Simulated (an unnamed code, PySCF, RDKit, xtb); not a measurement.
**CH6N2Na+: from the formula to a structure**

Task: start from the formula CH6N2Na+ (charge +1), draw up candidate structures, narrow them down in stages, and characterise the one that lies lowest at 298.15 K.

The funnel: GFN2-xTB relaxations, single points with a density functional, relaxations at r2SCAN-D4/def2-SVP, harmonic vibrations, and a last energy at a higher level. All values are calculated.

7 further runs of the same task are left out: 7 set aside as unsound or not needed.

## 1. Possible bonding patterns

All bonding patterns within simple valence rules are listed by program: one Lewis structure each, at most two rings and one unusual centre or charged pair. O–O, O–halogen and N–halogen bonds and N–N–N chains are not drawn. That gives 35 candidates.

c007 CN[NH2+][Na]; c040 [NH2+]=C[NH2+][NaH-]; c050 [NH3+][C-]([NH3+])[Na]; c077 [NH3+][C@@H]1[NH2+][Na-]1; c108 C[N+](=[NH2+])[NaH-]; c128 [NH3+][N@@H+]1[CH2][Na-]1; c174 [CH2+][Na-][NH2+]N; c202 [CH2+][Na-][NH][NH3+]; c264 C[N]([NH3+])[Na]; c303 N[NH2+][CH2][Na]; c333 C[N@H+](N)[Na]; c349 [NH3+]N[CH2][Na]; c350 N[C@H]([NH3+])[Na]; c359 C[N@@H+]1[NH2+][Na-]1; c360 [NH3+]C[NH][Na]; c364 [NH2][Na-][CH+][NH3+]; c375 C[NH2+][NH][Na]; c446 [NH3+]/C=[NH+]/[NaH-]; c448 [CH2]1[NH2+][NH2+][Na-]1; c514 C=[N+]([NH3+])[NaH-]; c522 [NH3+][CH-][NH2+][Na]; c523 [CH2+][NH2+][Na-][NH2]; c529 [NH3+][NH2+][CH-][Na]; c536 C=[NH+][Na-][NH3+]; c538 C1[NH2+][Na-][NH2+]1; c547 C/[NH+]=[NH+]/[NaH-]; c627 C=[NH+][NH2+][NaH-]; c729 [CH2-][NH2+][NH2+][Na]; c763 C/[NH+]=[NH+]\[NaH-]; c777 NC[NH2+][Na]; c888 [NaH-][N@@H+]1C[NH2+]1; c908 [NH3+]/C=[NH+]\[NaH-]; c955 [CH3][Na-][NH+]=[NH2+]; c978 [NH2+]=[CH][Na-][NH3+]; c989 [CH2-][N@H+]([NH3+])[Na].

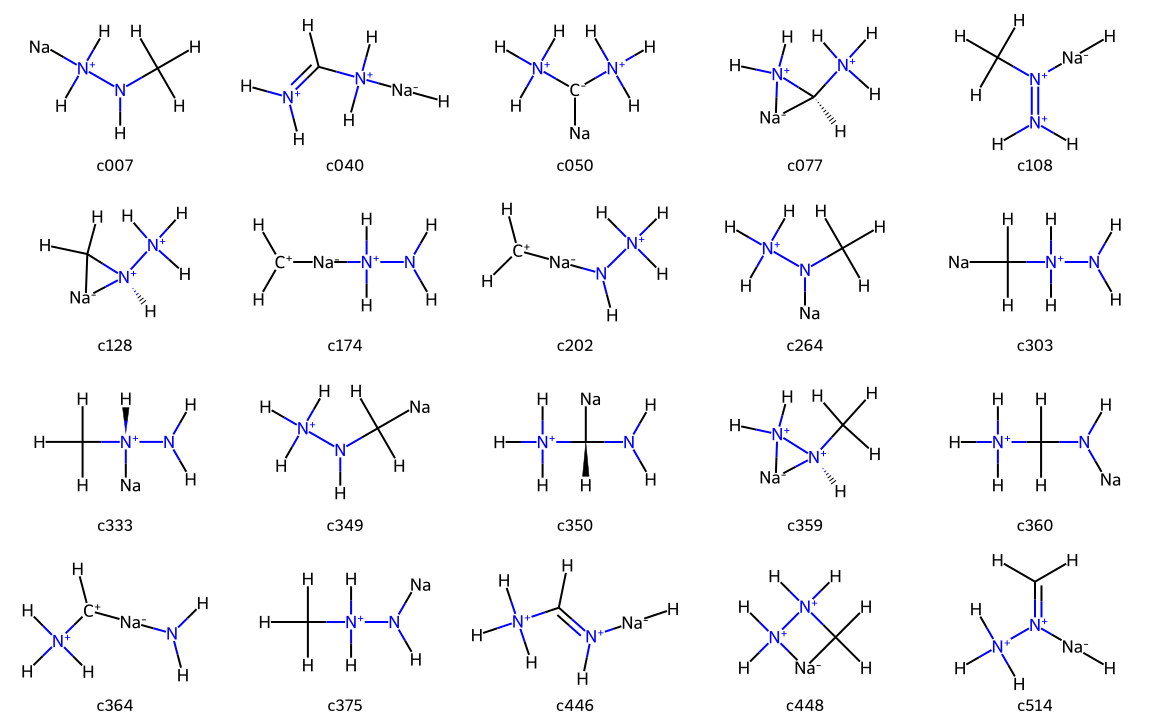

Structural formulas of the candidates (the first 20).

Candidates are built by distance geometry, with a force field where one applies, in up to four conformers (letters a to d). 6 starts with atoms placed at random are added, to find patterns that the rules miss.

## 2. Cheap relaxation of all starts

All 55 starts are relaxed the same way. One of them, c538a (enumerated, embedded by distance geometry and UFF), in full:

start.xyz

```xyz
10
c538a
C      0.707517     0.120253    -1.092431
N      0.896508     0.405548    -2.556199
N     -0.442054    -0.792709    -0.956514
Na    -0.725241    -0.842321    -3.005628
H      1.646522    -0.350946    -0.682870
H      0.516921     1.085916    -0.577090
H      0.801618     1.391407    -2.731760
H      1.837226     0.038032    -2.846941
H     -0.157085    -1.713756    -0.483730
H     -1.191973    -0.360912    -0.373405
```

The run is started by

```
$ xtb start.xyz --gfn 2 --opt --chrg 1
```

The log of the run, shortened:

```text
* xtb version 6.7.1
[...]
          :  # basis functions                  22          :
[...]
          :  # electrons                        20          :
[...]
          :  Hamiltonian                  GFN2-xTB          :
[...]
          :  net charge                          1          :
          :  unpaired electrons                  0          :
[...]
   *** convergence criteria satisfied after 10 iterations ***
[...]
   *** GEOMETRY OPTIMIZATION CONVERGED AFTER 9 ITERATIONS ***
[...]
   *** convergence criteria satisfied after 3 iterations ***
[...]
         ::                     SUMMARY                     ::
         :::::::::::::::::::::::::::::::::::::::::::::::::::::
         :: total energy             -10.888194030124 Eh    ::
         :: gradient norm              0.000548477260 Eh/a0 ::
         :: HOMO-LUMO gap              3.655527030524 eV    ::
         ::.................................................::
         :: SCC energy               -11.015784604705 Eh    ::
         :: -> isotropic ES            0.142376777562 Eh    ::
         :: -> anisotropic ES         -0.005384193909 Eh    ::
         :: -> anisotropic XC          0.011152692090 Eh    ::
         :: -> dispersion             -0.003383515209 Eh    ::
         :: repulsion energy           0.127590574582 Eh    ::
         :: add. restraining           0.000000000000 Eh    ::
         :: total charge               1.000000000000 e     ::
         :::::::::::::::::::::::::::::::::::::::::::::::::::::
[...]
        10        2.0000           -0.5701204             -15.5138 (HOMO)
        11                         -0.4357822             -11.8582 (LUMO)
[...]
          | TOTAL ENERGY              -10.888194030124 Eh   |
          | GRADIENT NORM               0.000548477260 Eh/α |
          | HOMO-LUMO GAP               3.655527030524 eV   |
           -------------------------------------------------
[...]
```

## 3. Distinct minima at GFN2-xTB

43 of the 55 relaxations converged; 13 ended on a minimum already found. 30 distinct structures remain, the lowest 22 here:

```tsv
label	start	SMILES after	spin	energy (kcal/mol)	note
c777a	drawn	[CH2]1[NH2][Na][NH2]1 ‡	singlet	0.0	bonds changed
c538a	drawn	[CH2]1[NH2][Na][NH2]1 ‡	singlet	0.7	
c777c	drawn	NC[NH2+][Na]	singlet	12.1	
c146	random	[H][H].[NH2][CH][NH][Na] ‡	singlet	17.8	loosely bound
c128a	drawn	[CH2][NH][Na][NH3] ‡	singlet	22.3	bonds changed
c349a	drawn	[CH2][NH][Na][NH3] ‡	singlet	22.4	bonds changed
c359a	drawn	[CH3][NH]1[NH2][Na]1 ‡	singlet	23.1	
c007c	drawn	[CH3][NH]1[NH2][Na]1 ‡	singlet	24.0	bonds changed
c007a	drawn	[CH3][NH][NH2].[Na] ‡	singlet	24.5	loosely bound
c360b	drawn	[CH2][NH][Na].[NH3] ‡	singlet	31.1	fell apart
c171	random	[H][H][Na]1[NH2][N]1[CH2] ‡	singlet	45.3	
c529a	drawn	[NH2][CH][Na][NH3] ‡	singlet	48.8	bonds changed
c522b	drawn	[NH3][CH]1[NH2][Na]1 ‡	singlet	49.6	bonds changed
c888a	drawn	[H][H][Na]1[NH]2[CH2][NH]21 ‡	singlet	50.2	bonds changed
c375c	drawn	C[NH2+][NH][Na]	singlet	52.9	
c529b	drawn	[NH2][CH][Na].[NH3] ‡	singlet	53.0	fell apart
c077a	drawn	[NH3][CH]1[NH2][Na]1 ‡	singlet	53.2	
c264a	drawn	[CH3][N]([NH3])[Na] ‡	singlet	53.6	
c375a	drawn	C[NH2+][NH][Na]	singlet	53.8	
c323	random	[H][H].[Na][NH]1[CH2][NH]1 ‡	singlet	56.9	loosely bound
c729a	drawn	[CH2][NH2].[NH2][Na] ‡	singlet	67.0	fell apart
c729b	drawn	[CH2][NH2].[NH2][Na] ‡	singlet	67.0	fell apart
```

‡ marks the bonded skeleton alone, with all bonds drawn single: no Lewis structure was assigned that passes a check against the bond lengths.

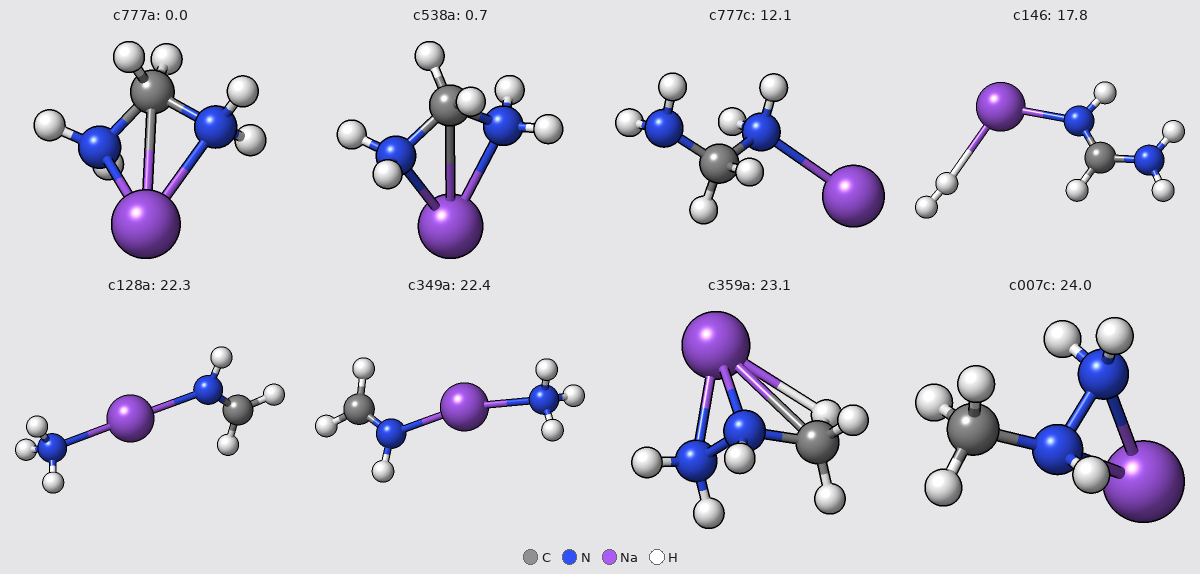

The 8 lowest minima that did not fall apart, with their GFN2-xTB energies in kcal/mol.

## 4. Second filter: single points

A choice of the minima (the low ones first, few conformers of a pattern, up to a cap) and the lowest that fell apart get a single point at r2SCAN-D4/def2-SVP on the tight-binding geometry, and one at HF/STO-3G for comparison. The lowest singlets are also tried as triplets at the same geometry (label ending in t). The first, c777a:

input.yaml

```yaml
crystal:
  periodic: [false, false, false]
  atoms:
    - {symbol: C, position_ang: [0.797098, 0.083027, -1.892858]}
    - {symbol: N, position_ang: [0.405739, 0.744687, -0.654993]}
    - {symbol: "N", position_ang: [-0.016196, -1.115938, -2.055675]}
    - {symbol: Na, position_ang: [-1.744353, -0.173166, -0.788516]}
    - {symbol: H, position_ang: [0.645396, 1.730388, -0.707923]}
    - {symbol: H, position_ang: [0.957225, 0.373530, 0.115868]}
    - {symbol: H, position_ang: [1.874384, -0.158749, -1.897268]}
    - {symbol: H, position_ang: [0.580437, 0.758752, -2.724974]}
    - {symbol: H, position_ang: [-0.068478, -1.359211, -3.039669]}
    - {symbol: H, position_ang: [0.448050, -1.903539, -1.608860]}
basis:
  gaussian: {orbitals: def2-SVP}
total_charge: 1
hamiltonian: {xc: {name: r2SCAN}, dispersion: d4}
scf: {lower_state_search: off}
```

The run is started by

```
$ dft run input.yaml --threads 2 --pin off --max-ram 4350MiB --events-out events.jsonl --progress --plain --runs-dir runs
```

The log of the run, shortened:

```text
Warning: RAYON_NUM_THREADS=2 ignored (pool sized by the plan → 2); use --threads N
Functional definition: r2SCAN
  name "r2SCAN"
[...]
1025 factors; their error is unknown
[...]
mean field -8519.17937021 eV, -313.0740673482 hartree, gradient 1.3e-6 eV, S^2 0.000000; 0 other end points of the search recorded, 0 dependent functions left out
reference -8519.17938763 eV, -313.0740679884 hartree; 18, 18 occupied and 69, 69 virtual orbitals, 1025 factors
Total energy: -8519.21119473 eV, -313.0752368775 hartree
Checks for a lower state left out: stability, starts, cluster_reference, orbital_swaps, neighbouring_geometries, increment
```

Wall time 1.9 s (2 threads of Intel Xeon Platinum 8488C (Sapphire Rapids), shared host).

Relative energies in kcal/mol, each column from its lowest structure that stays in one piece:

```tsv
label	SMILES	spin	GFN2-xTB	HF/STO-3G	r2SCAN-D4/def2-SVP
c777a	[CH2]1[NH2][Na][NH2]1 ‡	singlet	0.0	0.0	0.0
c538a	[CH2]1[NH2][Na][NH2]1 ‡	singlet	0.7	0.3	0.5
c128a	[CH2][NH][Na][NH3] ‡	singlet	22.3	29.2	6.9
c349a	[CH2][NH][Na][NH3] ‡	singlet	22.4	29.5	7.0
c777c	NC[NH2+][Na]	singlet	12.1	24.5	13.9
c146	[H][H].[NH2][CH][NH][Na] ‡	singlet	17.8	67.1	25.4
c360b	[CH2][NH][Na].[NH3] ‡	singlet	31.1	64.7	30.6
c007c	[CH3][NH]1[NH2][Na]1 ‡	singlet	24.0	26.9	32.9
c359a	[CH3][NH]1[NH2][Na]1 ‡	singlet	23.1	28.9	34.1
c007a	[CH3][NH][NH2].[Na] ‡	singlet	24.5	56.4	47.3
c128at	[CH2][NH][Na][NH3] ‡	triplet	–	–	120.3
c777at	[CH2]1[NH2][Na][NH2]1 ‡	triplet	–	–	153.9
```

‡ marks the bonded skeleton alone, with all bonds drawn single: no Lewis structure was assigned that passes a check against the bond lengths.

## 5. Refinement at r2SCAN-D4/def2-SVP

5 candidates are relaxed at r2SCAN-D4/def2-SVP (chosen among the lowest in one piece). The first, c777a:

input.yaml, as its differences from that of step 4:

```diff
@@ -5,3 +5,3 @@
     - {symbol: N, position_ang: [0.405739, 0.744687, -0.654993]}
-    - {symbol: "N", position_ang: [-0.016196, -1.115938, -2.055675]}
+    - {symbol: N, position_ang: [-0.016196, -1.115938, -2.055675]}
     - {symbol: Na, position_ang: [-1.744353, -0.173166, -0.788516]}
@@ -14,5 +14,14 @@
 basis:
-  gaussian: {orbitals: def2-SVP}
+  gaussian:
+    orbitals: def2-SVP
 total_charge: 1
-hamiltonian: {xc: {name: r2SCAN}, dispersion: d4}
-scf: {lower_state_search: off}
+magnetization:
+  spin_polarized: false
+  initial_magnetization: 0
+hamiltonian:
+  xc: {name: r2SCAN}
+  dispersion: d4
+scf:
+  lower_state_search: "off"
+relax:
+  f_tol: 0.003
```

The run is started by

```
$ dft run input.yaml --threads 2 --pin off --max-ram 4350MiB --events-out events.jsonl --progress --plain --runs-dir runs
```

The log of the run, shortened:

```text
Warning: RAYON_NUM_THREADS=2 ignored (pool sized by the plan → 2); use --threads N
[...]
Functional definition: r2SCAN
  name "r2SCAN"
[...]
1025 factors; their error is unknown
[...]
mean field -8519.17936891 eV, -313.0740673003 hartree, gradient 2.0e-6 eV, S^2 0.000000; 0 other end points of the search recorded, 0 dependent functions left out
[...]
reference -8519.17938633 eV, -313.0740679405 hartree; 18, 18 occupied and 69, 69 virtual orbitals, 1025 factors
[...]
Atom 6 at     1.896947    -0.180405    -1.877216 Å, force     0.000285    -0.000091     0.000035 eV/Å
Atom 7 at     0.646160     0.748695    -2.729345 Å, force    -0.000027     0.000076    -0.000095 eV/Å
Atom 8 at    -0.101742    -1.342670    -3.068710 Å, force    -0.000412     0.000104    -0.000885 eV/Å
Atom 9 at     0.428394    -1.946881    -1.664818 Å, force    -0.000099     0.000254    -0.000074 eV/Å
Dipole moment:    -0.591869    -0.053728     0.249756 e Å
Checks for a lower state left out: stability, starts, cluster_reference, orbital_swaps, neighbouring_geometries, increment
```

Run time: 15 s. Hardware: 2 threads of Intel Xeon Platinum 8488C (Sapphire Rapids), shared host.

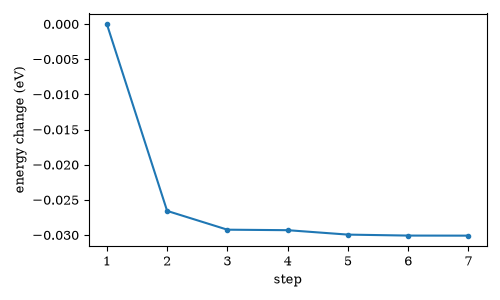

Energy along the run, all evaluated steps.

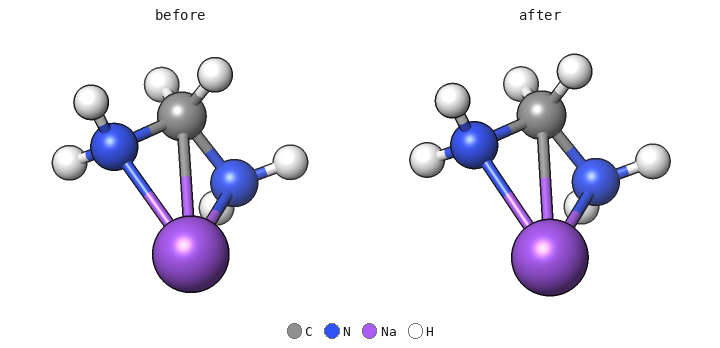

Before and after, at one scale.

After the run. Bond lengths: C1–N2 1.473 Å, C1–N3 1.473 Å, N2–Na4 2.392 Å, N3–Na4 2.392 Å, N2–H5 1.022 Å, N2–H6 1.023 Å, C1–H7 1.105 Å, C1–H8 1.100 Å, N3–H9 1.022 Å, N3–H10 1.023 Å. Some angles: C1–N2–Na4 92.1°, N2–C1–N3 109.2°, C1–N3–Na4 92.1°, N2–Na4–N3 60.2°, C1–N2–H5 110.2°, C1–N2–H6 110.3°, Na4–N2–H5 124.9°, Na4–N2–H6 113.9°, N2–C1–H7 112.0°, N2–C1–H8 108.0°.

## 6. Ranking at r2SCAN-D4/def2-SVP

```tsv
label	spin	r2SCAN-D4/def2-SVP (kcal/mol)	r2SCAN-D4/def2-SVP, relaxed (kcal/mol)	time	note
c538a	singlet	0.5	0.0	32 s	same minimum as c777a
c777a	singlet	0.0	0.0	15 s	
c128a	singlet	6.9	7.0	14 s	
c349a	singlet	7.0	7.0	21 s	same minimum as c128a
c777c	singlet	13.9	13.8	13 s
```

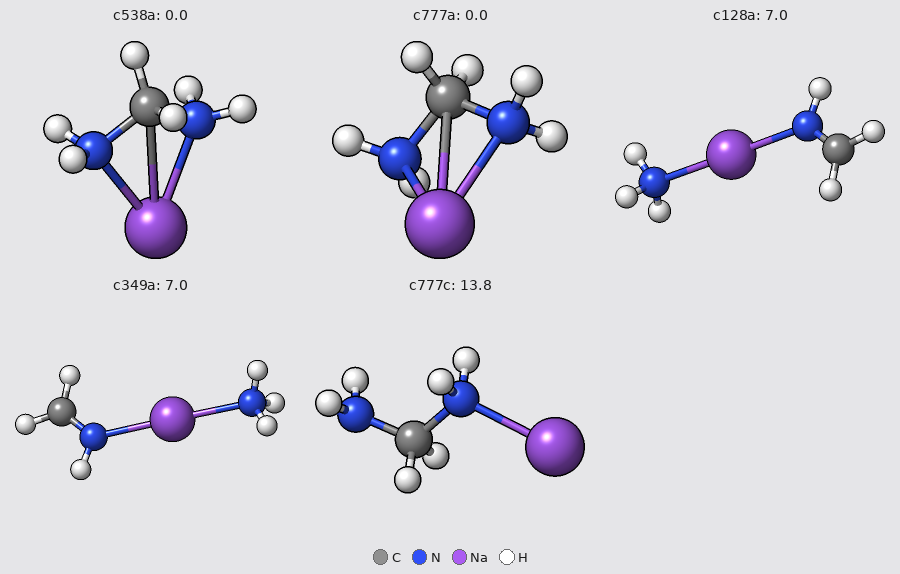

The relaxed structures, with energies at r2SCAN-D4/def2-SVP in kcal/mol.

## 7. Harmonic analysis of the finalists

The lowest few in one piece go on as finalists. Harmonic vibrations at r2SCAN-D4/def2-SVP test each finalist and give the zero-point energy and the thermal terms. The first, c777a:

input.yaml

```yaml
crystal:
  periodic: [false, false, false]
  atoms:
    - {symbol: C, position_ang: [0.820449, 0.068856, -1.882189]}
    - {symbol: N, position_ang: [0.407755, 0.760879, -0.649526]}
    - {symbol: N, position_ang: [-0.022046, -1.123737, -2.073500]}
    - {symbol: Na, position_ang: [-1.776523, -0.210801, -0.728222]}
    - {symbol: H, position_ang: [0.606020, 1.760831, -0.723779]}
    - {symbol: H, position_ang: [0.973889, 0.445015, 0.142437]}
    - {symbol: H, position_ang: [1.896947, -0.180405, -1.877216]}
    - {symbol: H, position_ang: [0.646160, 0.748695, -2.729345]}
    - {symbol: H, position_ang: [-0.101742, -1.342670, -3.068710]}
    - {symbol: H, position_ang: [0.428394, -1.946881, -1.664818]}
basis:
  gaussian: {orbitals: def2-SVP}
total_charge: 1
hamiltonian: {xc: {name: r2SCAN}, dispersion: d4}
scf: {lower_state_search: "off"}
phonons: {}
```

The run is started by

```
$ dft run input.yaml --threads 2 --pin off --max-ram 4350MiB --events-out events.jsonl --progress --plain --runs-dir runs
```

The log of the run, shortened:

```text
Warning: RAYON_NUM_THREADS=2 ignored (pool sized by the plan → 2); use --threads N
Functional definition: r2SCAN
  name "r2SCAN"
[...]
1025 factors; their error is unknown
[...]
mean field -8519.20955910 eV, -313.0751767691 hartree, gradient 2.2e-6 eV, S^2 0.000000; 0 other end points of the search recorded, 0 dependent functions left out
[...]
reference -8519.20957638 eV, -313.0751774043 hartree; 18, 18 occupied and 69, 69 virtual orbitals, 1025 factors
[...]
Atom 9 at     0.428394    -1.946881    -1.664818 Å, force    -0.000100     0.000252    -0.000078 eV/Å
Dipole moment:    -0.591869    -0.053727     0.249756 e Å
Vibrations: 120.48 243.90 263.38 365.77 413.70 592.50 898.53 929.78 964.81 1067.31 1085.84 1124.14 1342.47 1349.83 1419.76 1487.44 1627.93 1654.09 3032.76 3123.14 3490.06 3490.29 3562.25 3563.48 cm⁻¹, zero-point energy 2.306952 eV
Checks for a lower state left out: stability, starts, cluster_reference, orbital_swaps, neighbouring_geometries, increment
```

It took 75 s on 2 threads of Intel Xeon Platinum 8488C (Sapphire Rapids), shared host.

## 8. Thermal terms of the finalists

At 298.15 K and 1 atm, ideal gas, rigid rotor and harmonic oscillator:

```tsv
label	SMILES	spin	point group	lowest mode (cm⁻¹)	zero-point (kcal/mol)	G − E (kcal/mol)
c777a	[CH2]1[NH2][Na][NH2]1 ‡	singlet	Cs	120	53.2	35.4
c128a	[CH2][NH][Na][NH3] ‡	singlet	C1	10	49.8	28.0
c777c	NC[NH2+][Na]	singlet	Cs	88	52.4	34.1
```

‡ marks the bonded skeleton alone, with all bonds drawn single: no Lewis structure was assigned that passes a check against the bond lengths.

## 9. The final energy

Single points at CCSD(T)/def2-TZVP on the refined geometries decide the order.

c777a, CCSD(T)/def2-TZVP:

input.yaml

```yaml
crystal:
  periodic: [false, false, false]
  atoms:
    - symbol: C
      position_ang: [0.820449, 0.068856, -1.882189]
    - symbol: "N"
      position_ang: [0.407755, 0.760879, -0.649526]
    - symbol: "N"
      position_ang: [-0.022046, -1.123737, -2.073500]
    - symbol: Na
      position_ang: [-1.776523, -0.210801, -0.728222]
    - symbol: H
      position_ang: [0.606020, 1.760831, -0.723779]
    - symbol: H
      position_ang: [0.973889, 0.445015, 0.142437]
    - symbol: H
      position_ang: [1.896947, -0.180405, -1.877216]
    - symbol: H
      position_ang: [0.646160, 0.748695, -2.729345]
    - symbol: H
      position_ang: [-0.101742, -1.342670, -3.068710]
    - symbol: H
      position_ang: [0.428394, -1.946881, -1.664818]
basis:
  gaussian: {orbitals: def2-TZVP}
correlation: {method: ccsd_t, frozen_orbitals: {"N": 1, Na: 1, H: 0, C: 1}}
total_charge: 1
```

The run is started by

```
$ dft run input.yaml --threads 2 --pin off --max-ram 4350MiB --events-out events.jsonl --progress --plain --runs-dir runs
```

The log of the run, shortened:

```text
Warning: RAYON_NUM_THREADS=2 ignored (pool sized by the plan → 2); use --threads N
Functional definition: HF
  name "HF"
[...]
1189 factors; integrals over basis functions are off by at most 1.2e-3 eV
[...]
mean field -8491.03809965 eV, -312.0398947297 hartree, gradient 2.6e-6 eV, S^2 0.000000; 0 other end points of the search recorded, 0 dependent functions left out
4 core orbitals not correlated: weight in the atoms' cores, before any rotation towards them, 1.000 or more for the frozen orbitals, at most 0.000 for the correlated occupied ones
reference -8491.03809965 eV, -312.0398947297 hartree; 14, 14 occupied and 143, 143 virtual orbitals, 1189 factors
second order -20.61847518 eV of doubles, -0.00000000 eV of singles
cycle   1  -21.07378552 eV  change   -4.6e-1 eV  update   7.6e-2
[...]
cycle   9  -21.54970375 eV  change    8.1e-6 eV  update   9.8e-6
perturbative correction -0.67404974 eV, -0.0247708710 hartree
Total energy: -8513.26185313 eV, -312.8566026065 hartree
```

It took 31 s on 2 threads of Intel Xeon Platinum 8488C (Sapphire Rapids), shared host; peak memory 1.5 GiB.

(Continued in part 2 of 2.)
